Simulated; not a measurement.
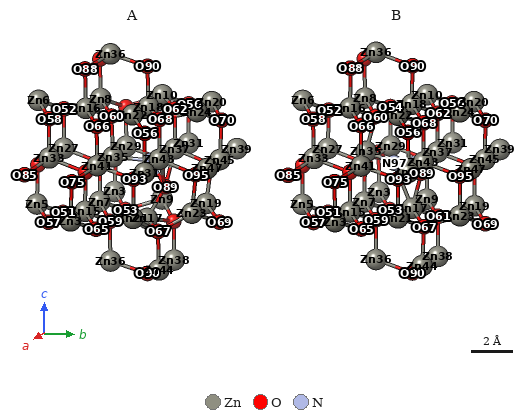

Two geometries of a defect cell of composition Zn$_{48}$O$_{48}$N (cell charge −1), drawn at one scale. One is the start of a relaxation, the other its converged end. Style: ball-and-stick. Shown: the atoms within 5.8 Å of the atom that moves most (axes of the cell of the calculation (origin shifted)), slightly off an axis.

Method: DFT, PBEsol, PAW, plane waves. Settings: plane-wave cutoff 420 eV; k-point mesh 1 × 1 × 1; mesh shifted by (0.25, 0.25, 0.25); no spin polarisation; atoms relaxed in a fixed cell; force threshold 0.03 eV/Å; at most 80 steps.

> Which geometry has the lower energy?

Structure A is the relaxed one. After 12 geometry steps the energy has fallen by 5.228 eV per cell of the calculation. Largest force component: 13 eV/Å at the start, 0.013 eV/Å at the end. The largest move is that of the N atom, 1.06 Å roughly along +b. By element the largest moves are N 1.06 Å, O 0.79 Å, Zn 0.62 Å. The lattice vectors keep their values. Near-neighbour distances that change, for instance: N–Zn 2.499 → 1.932 Å, O–Zn 1.862 → 2.383 Å, N–Zn 2.445 → 2.924 Å, O–Zn 1.890 → 2.364 Å. Among the angles between lasting bonds that change: Zn–N–O 178.2° → 123.8°, O–Zn–N 93.0° → 120.2°, Zn–O–N 93.5° → 120.3°.

Limits of the set-up: the cell is charged, on a uniform background, and energies carry no finite-size correction.

Cost: the PBEsol relaxation behind this (97 atoms in its input) took 12 s on one NVIDIA GB200 GPU, with 8 threads of Arm Neoverse V2. Command: `dft run in.yaml --threads 8 --pin off --max-ram 118750MiB --runs-dir r --events-out ev --progress --plain --backend cuda --devices 0, --max-vram 170GiB`. The host was shared, so the time is rough. The program was a development build.
